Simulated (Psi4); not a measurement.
**PW91/aug-cc-pVDZ (sfX2C, density fitting) run of [HO2]− (hydroperoxide(1-))**

Aim: the energy of [HO2]− (hydroperoxide(1-)). 

The calculation is run with Psi4 1.11.

### Step 1. The structure to begin with

[HO2]− has 3 atoms, charge -1, and is taken as a singlet. As SMILES, `[O-]O`. The coordinates come from a GFN2-xTB relaxation.

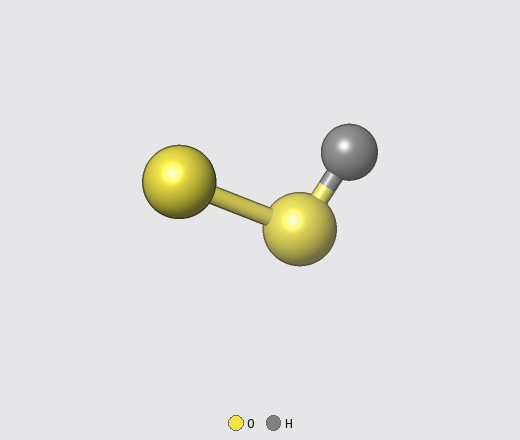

The structure, seen from a chosen angle (oxygen yellow, hydrogen grey).

### Step 2. A single-point energy at PW91/aug-cc-pVDZ (sfX2C, density fitting)

The input, ho2.json:

```json
{
  "schema_name": "qcschema_input",
  "schema_version": 1,
  "molecule": {
    "schema_name": "qcschema_molecule",
    "schema_version": 2,
    "symbols": ["O", "O", "H"],
    "geometry": [-0.67092836, 1.91482169, -0.1525198, -0.46194355, -0.82509222, -0.34187035, 1.13287191, -1.08974836, 0.49439015],
    "molecular_charge": -1,
    "molecular_multiplicity": 1,
    "fix_com": true,
    "fix_orientation": true
  },
  "driver": "energy",
  "model": {
    "method": "pw91",
    "basis": "aug-cc-pVDZ"
  },
  "keywords": {
    "scf_type": "df",
    "print": 2,
    "relativistic": "x2c"
  }
}
```

Started as:

```bash
$ psi4 --qcschema ho2.json -n 1 --memory 1600MB
```

stdout:

```text
Psi4 1.11 release

Relativistic analytic gradients are not implemented yet, re-routing to finite differences.

   => Loading Basis Set <=

    Name: AUG-CC-PVDZ
    Role: ORBITAL
    Keyword: BASIS

         ---------------------------------------------------------
                                   SCF
                              RKS Reference
                        1 Threads,   1525 MiB Core
         ---------------------------------------------------------

  ==> Geometry <==

    Molecular point group: c1
    Full point group: C1

    Geometry (in Bohr), charge = -1, multiplicity = 1:

       Center              X                  Y                   Z               Mass
    ------------   -----------------  -----------------  -----------------  -----------------
         O           -0.670928360000     1.914821690000    -0.152519800000    15.994914619570
         O           -0.461943550000    -0.825092220000    -0.341870350000    15.994914619570
         H            1.132871910000    -1.089748360000     0.494390150000     1.007825032230

  Running in c1 symmetry.

  Rotational constants: A =      5.77640  B =      0.80584  C =      0.70718 [cm^-1]
  Rotational constants: A = 173172.25700  B =  24158.34532  C =  21200.74198 [MHz]
  Nuclear repulsion =   29.875865363804444

  Charge       = -1
  Multiplicity = 1
  Electrons    = 18
  Nalpha       = 9
  Nbeta        = 9

  ==> Algorithm <==

  SCF Algorithm Type is DF.
  DIIS enabled.
  MOM disabled.
  Fractional occupation disabled.
  Guess Type is SAD.
  Energy threshold   = 1.00e-06
  Density threshold  = 1.00e-06
  Integral threshold = 1.00e-12

  ==> Primary Basis <==

  -AO BASIS SET INFORMATION:
    Name                   = AUG-CC-PVDZ
    Blend                  = AUG-CC-PVDZ
    Total number of shells = 23
    Number of primitives   = 57
    Number of AO           = 59
    Number of SO           = 55
    Maximum AM             = 2
    Spherical Harmonics    = TRUE

  -Contraction Scheme:
    Atom   Type   All Primitives // Shells:
   ------ ------ --------------------------
       1     O     18s 5p 2d // 4s 3p 2d
       2     O     18s 5p 2d // 4s 3p 2d
       3     H     5s 2p // 3s 2p

  ==> DFT Potential <==

   => LibXC <=

    Version 7.1.2

   => Composite Functional: PW91 <=

    PW91 GGA Exchange-Correlation Functional

    Deriv               =              1
    GGA                 =           TRUE
    Meta                =          FALSE

    Exchange Hybrid     =          FALSE
    MP2 Hybrid          =          FALSE

   => Exchange Functionals <=

    1.0000    XC_GGA_X_PW91

   => Correlation Functionals <=

    1.0000    XC_GGA_C_PW91

   => LibXC Density Thresholds  <==

    XC_GGA_C_PW91:  1.00E-12
    XC_GGA_X_PW91:  1.00E-15

   => XC_GGA_X_PW91 Functional <=

    J. P. Perdew. In P. Ziesche and H. Eschrig, editors, Proceedings of the 75. WE-Heraeus-Seminar and 21st Annual International Symposium on Electronic Structure of Solids, 11. Berlin, 1991. Akademie Verlag.
    GGA   =           TRUE
    Meta  =          FALSE
    LRC   =          FALSE
    Alpha =   1.000000E+00
    Omega =   0.000000E+00

   => XC_GGA_C_PW91 Functional <=

    J. P. Perdew. In P. Ziesche and H. Eschrig, editors, Proceedings of the 75. WE-Heraeus-Seminar and 21st Annual International Symposium on Electronic Structure of Solids, 11. Berlin, 1991. Akademie Verlag.
    GGA   =           TRUE
    Meta  =          FALSE
    LRC   =          FALSE
    Alpha =   1.000000E+00
    Omega =   0.000000E+00

   => Molecular Quadrature <=

    Radial Scheme          =       TREUTLER
    Pruning Scheme         =           NONE
    Nuclear Scheme         =       TREUTLER

    Blocking Scheme        =         OCTREE
    BS radius alpha        =              1
    Pruning alpha          =              1
    Radial Points          =             75
    Spherical Points       =            302
    Total Points           =          66736
    Total Blocks           =            551
    Max Points             =            254
    Max Functions          =             55
    Weights Tolerance      =       1.00E-15

   => Loading Basis Set <=

    Name: (AUG-CC-PVDZ AUX)
    Role: JKFIT
    Keyword: DF_BASIS_SCF

   => Loading Basis Set <=

    Name: (AUG-CC-PVDZ AUX)
    Role: DECON
    Keyword: BASIS_RELATIVISTIC

  ==> Integral Setup <==

  DFHelper Memory: AOs need 0.005 GiB; user supplied 1.014 GiB.
  SCF_SUBTYPE=INCORE selected. In-core MEM_DF algorithm will be used.
  Using in-core AOs.

  ==> MemDFJK: Density-Fitted J/K Matrices <==

    J tasked:                   Yes
    K tasked:                    No
    wK tasked:                   No
    Memory [MiB]:              1037
    Algorithm:                 Core
    Schwarz Cutoff:           1E-12
    Mask sparsity (%):       0.0000
    Fitting Condition:        1E-10

   => Auxiliary Basis Set <=

  -AO BASIS SET INFORMATION:
    Name                   = (AUG-CC-PVDZ AUX)
    Blend                  = AUG-CC-PVDZ-JKFIT
    Total number of shells = 68
    Number of primitives   = 68
    Number of AO           = 237
    Number of SO           = 204
    Maximum AM             = 3
    Spherical Harmonics    = TRUE

  -Contraction Scheme:
    Atom   Type   All Primitives // Shells:
   ------ ------ --------------------------
       1     O     11s 8p 6d 3f // 11s 8p 6d 3f
       2     O     11s 8p 6d 3f // 11s 8p 6d 3f
       3     H     5s 4p 3d // 5s 4p 3d

  Cached 100.0% of DFT collocation blocks in 0.104 [GiB].

 OEINTS: Using relativistic (X2C) overlap, kinetic, and potential integrals.
         ------------------------------------------------------------
         Spin-Free X2C Integrals at the One-Electron Level (SFX2C-1e)
         ------------------------------------------------------------

  ==> X2C Options <==

    Computational Basis: AUG-CC-PVDZ
    X2C Basis: (AUG-CC-PVDZ AUX)
    The X2C Hamiltonian will be computed in the X2C Basis

    Comparing only 55 out of 81 elements of H_Dirac

    The 1-norm of |H_X2C - H_Dirac| is: 16.849880782841

    WARNING: The X2C and Dirac Hamiltonians have substatially different eigenvalues!
             This is probably caused by the recontraction of the basis set.

  Minimum eigenvalue in the overlap matrix is 1.4713407005E-03.
  Reciprocal condition number of the overlap matrix is 2.7468288440E-04.
    Using symmetric orthogonalization.

  ==> Pre-Iterations <==

  SCF Guess: Superposition of Atomic Densities via on-the-fly atomic UHF (no occupation information).

   -------------------------
    Irrep   Nso     Nmo
   -------------------------
     A         55      55
   -------------------------
    Total      55      55
   -------------------------

  ==> Iterations <==

                           Total Energy        Delta E     RMS |[F,P]|

   @DF-RKS iter SAD:  -150.51294202456478   -1.50513e+02   0.00000e+00
   @DF-RKS iter   1:  -150.73183699261921   -2.18895e-01   1.44569e-02 ADIIS/DIIS
   @DF-RKS iter   2:  -145.56009665332661    5.17174e+00   4.60024e-02 ADIIS/DIIS
   @DF-RKS iter   3:  -150.96971441102593   -5.40962e+00   7.23877e-03 ADIIS/DIIS
   @DF-RKS iter   4:  -149.85867148640341    1.11104e+00   2.23455e-02 ADIIS/DIIS
   @DF-RKS iter   5:  -151.02090295389155   -1.16223e+00   2.63751e-03 ADIIS/DIIS
   @DF-RKS iter   6:  -151.02990725437456   -9.00430e-03   5.08227e-04 ADIIS/DIIS
   @DF-RKS iter   7:  -151.03019918553352   -2.91931e-04   1.38981e-04 ADIIS/DIIS
   @DF-RKS iter   8:  -151.03022733221763   -2.81467e-05   2.63420e-05 DIIS
   @DF-RKS iter   9:  -151.03022826220800   -9.29990e-07   4.95587e-06 DIIS
   @DF-RKS iter  10:  -151.03022829765374   -3.54457e-08   1.19415e-06 DIIS
   @DF-RKS iter  11:  -151.03022829961606   -1.96232e-09   1.12728e-07 DIIS
  Energy and wave function converged.

  ==> Post-Iterations <==

   Electrons on quadrature grid:
      Ntotal   =   17.9999996016 ; deviation = -3.984e-07

    Orbital Energies [Eh]
    ---------------------

    Doubly Occupied:

       1A    -18.586170     2A    -18.501561     3A     -0.714634
       4A     -0.458242     5A     -0.177243     6A     -0.095569
       7A     -0.053585     8A      0.084367     9A      0.110829

    Virtual:

      10A      0.128814    11A      0.207366    12A      0.255434
      13A      0.294127    14A      0.309588    15A      0.317222
      16A      0.322784    17A      0.346224    18A      0.348242
      19A      0.427172    20A      0.472672    21A      0.515107
      22A      0.547306    23A      0.665693    24A      0.875126
      25A      1.028395    26A      1.034937    27A      1.051835
      28A      1.099381    29A      1.162244    30A      1.190987
      31A      1.240392    32A      1.261366    33A      1.271180
      34A      1.305165    35A      1.365186    36A      1.435376
      37A      1.538118    38A      1.668345    39A      1.690071
      40A      2.010593    41A      2.044661    42A      2.203158
      43A      2.319460    44A      2.622423    45A      3.208831
      46A      3.306383    47A      3.378373    48A      3.410568
      49A      3.446613    50A      3.461026    51A      3.469123
      52A      3.593642    53A      3.596384    54A      3.866796
      55A      4.024524

    Final Occupation by Irrep:
              A
    DOCC [     9 ]
    NA   [     9 ]
    NB   [     9 ]

  @DF-RKS Final Energy:  -151.03022829961606

   => Energetics <=

    Nuclear Repulsion Energy =             29.8758653638044436
    One-Electron Energy =                -272.4556789734003246
    Two-Electron Energy =                 109.1626006224715013
    DFT Exchange-Correlation Energy =     -17.6130153124916760
    Empirical Dispersion Energy =           0.0000000000000000
    VV10 Nonlocal Energy =                  0.0000000000000000
    Total Energy =                       -151.0302282996160557

Computation Completed

Properties will be evaluated at   0.000000,   0.000000,   0.000000 [a0]

Properties computed using the SCF density matrix

 Multipole Moments:

 ------------------------------------------------------------------------------------
     Multipole            Electronic (a.u.)      Nuclear  (a.u.)        Total (a.u.)
 ------------------------------------------------------------------------------------

 L = 1.  Multiply by 2.5417464519 to convert [e a0] to [Debye]
 Dipole X            :          9.0065820           -7.9301034            1.0764786
 Dipole Y            :         -9.0466256            7.6280874           -1.4185382
 Dipole Z            :          3.8881832           -3.4607310            0.4274522
 Magnitude           :                                                    1.8313307

 ------------------------------------------------------------------------------------

	total time  =          2 seconds =       0.03 minutes

    Psi4 run time: 0:00:02.23
```

The result, in JSON:

```text
{
 "driver": "energy",
 "model": {
  "method": "pw91",
  "basis": "aug-cc-pVDZ"
 },
 "success": true,
 "return_result": -151.03022829961606,
 "properties": {
  "calcinfo_nbasis": 55,
  "calcinfo_nmo": 55,
  "calcinfo_nalpha": 9,
  "calcinfo_nbeta": 9,
  "calcinfo_natom": 3,
  "nuclear_repulsion_energy": 29.875865363804444,
  "return_energy": -151.03022829961606,
  "scf_one_electron_energy": -272.4556789734003,
  "scf_two_electron_energy": 109.1626006224715,
  "scf_xc_energy": -17.613015312491676,
  "scf_dipole_moment": [1.076478633636487, -1.4185381972412312, 0.42745215508439394],
  "scf_total_energy": -151.03022829961606,
  "scf_iterations": 11
 }
}
```

Wall time 3.3 s (1 thread of Intel Xeon Platinum 8375C at 2.90GHz (Ice Lake), shared host); peak memory 0.32 GiB.

### Step 3. Outcome

At PW91/aug-cc-pVDZ (sfX2C, density fitting):

| quantity | value |
| --- | --- |
| total energy | -151.03023 Eh |
| HOMO energy | 3.02 eV |
| LUMO energy | 3.51 eV |
| HOMO–LUMO gap | 0.49 eV |

In words: The HOMO of this anion lies above zero, so its frontier levels hang on the basis. The HOMO lies at positive energy, 3.02 eV, as semi-local functionals often give for anions: either the electron is unbound or self-interaction and a compact basis push the level up; values depend on the basis.
